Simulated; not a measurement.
# Phonon dispersion of Sc₂C

A single layer of Sc₂C with a hexagonal cell, 2.4 Å from its lowest to its highest nuclei; a = 3.277 Å in the plane. The phonons were computed with PBEsol from force constants that density-functional perturbation theory gave on 6 × 6 × 1 wavevectors (a plane-wave cutoff of 420 eV and 18 × 18 × 1 k-points). The density of states beside it is slightly smoothed.

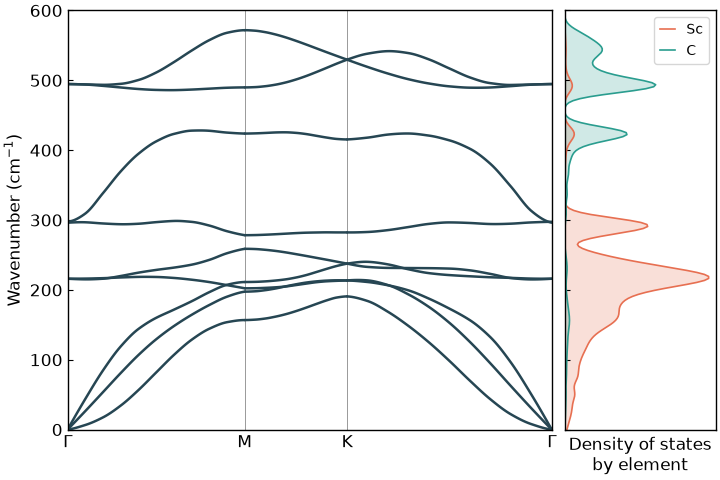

Nine branches are drawn, three for each of the three atoms of the primitive cell. On the lines shown the spectrum ends at 572 cm⁻¹, at M. A gap from 428 to 486 cm⁻¹ parts the lower 7 branches from the upper 2 on these lines. At 300 K the thermal energy kT corresponds to 209 cm⁻¹; the harmonic heat capacity then reaches 83 % of the classical 3R per mole of atoms.

| point | frequencies (cm⁻¹) |
| --- | --- |
| Γ | 0.0 (3×), 216 (2×), 296, 298, 495 (2×) |
| M | 157, 198, 202, 211, 259, 278, 424, 490, 572 |
| K | 191, 214 (2×), 238 (2×), 282, 415, 530 (2×) |

Measured cost: 10 min on 8 threads of Arm Neoverse V2, shared host (DFPT phonons, PBEsol, Sc2C, 3 atoms, k-mesh 18×18×1, cutoff 420 eV, q-mesh 6×6×1).
